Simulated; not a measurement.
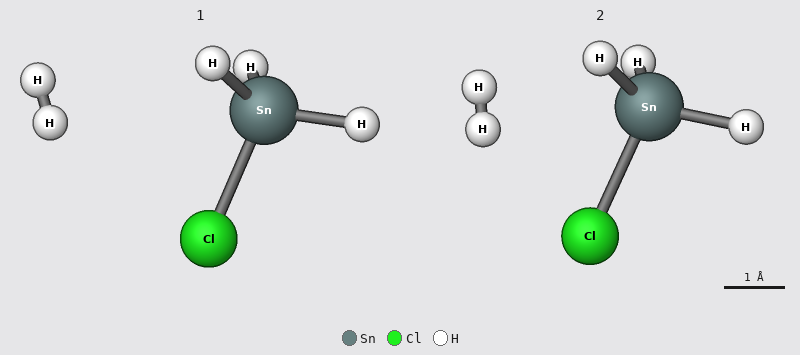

Two geometries of SnH5Cl, drawn at one scale. One is the start of a relaxation, the other its converged end. Style: ball-and-stick. Shown at a tilt.

All numbers below come from RKS PBE0/def2-mTZVP. Set-up: no spin polarisation; force threshold 0.03 eV/Å; at most 50 steps.

Q: Which geometry has the lower energy?

A: Structure 1 is the relaxed one. The run was meant to prepare an end point of a later path (reaction) calculation, from a guessed geometry; whether the relaxed structure still is that end point isn't judged here. Over 7 geometry steps the energy falls by 3.03 kcal/mol. Largest force component: 1.2 eV/Å at the start, 0.022 eV/Å at the end. The atom that moves furthest after the best rigid fit is an H atom (0.72 Å). By element the largest moves are H 0.72 Å, Cl 0.32 Å, Sn 0.26 Å. Among the contacts that change: Cl–Sn 2.394 → 2.352 Å, H–H 0.711 → 0.746 Å. Among the angles between lasting bonds that change: Cl–Sn–H 103.4° → 105.6°. Cost: 26 s on 1 thread of Arm Neoverse V1 (shared host), peak memory 0.14 GiB.

Limits of the set-up: the start holds two separate molecules, 2.6 Å apart at their closest, whose relative position is a soft coordinate and is computed without a dispersion correction.
